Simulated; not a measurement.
```sh
dft run in.yaml --threads 2 --pin off --events-out ev --progress --plain --max-ram 4352MiB
```

```yaml
crystal:
  periodic: [false, false, false]
  atoms:
    - {symbol: C, position_ang: [-2.052701, -1.060671, -0.180136]}
    - {symbol: C, position_ang: [-1.092314, -0.377510, 0.096152]}
    - {symbol: Al, position_ang: [0.408532, 0.708968, 0.544304]}
    - {symbol: O, position_ang: [1.897962, 0.415852, -0.200329]}
    - {symbol: H, position_ang: [-2.900219, -1.661670, -0.422315]}
    - {symbol: H, position_ang: [0.331268, 1.879732, 1.585774]}
    - {symbol: H, position_ang: [2.029864, -0.277394, -0.845303]}
basis:
  gaussian: {orbitals: def2-TZVPP}
hamiltonian: {xc: {name: B3LYP}, dispersion: d4}
```

What structure does this define?

The molecule is C2H3AlO. The point group is Cs. All atoms lie on one plane. Coordination: 2 C linear; 1 Al trigonal planar; 1 O bent.

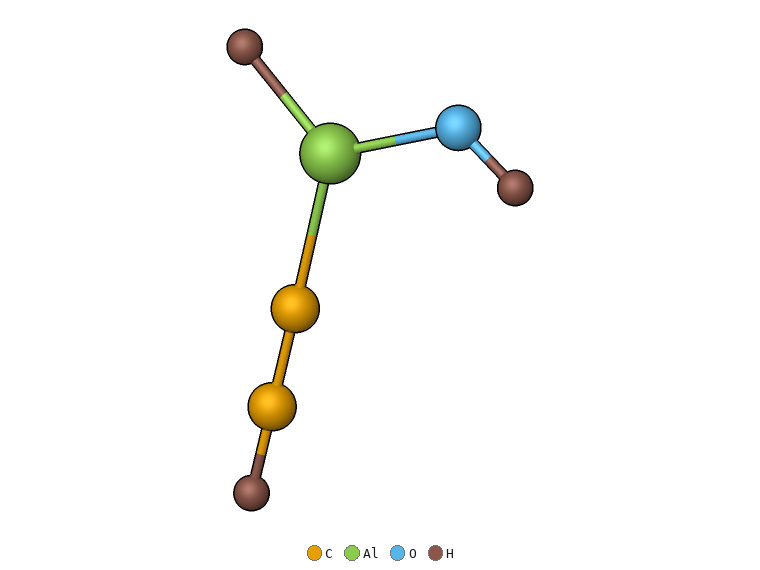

Timing: the B3LYP-D4/def2-TZVPP run behind this (7 atoms in its input) took 2 s of wall time on 2 threads of Arm Neoverse V2. The host was shared, and the program was a development build.
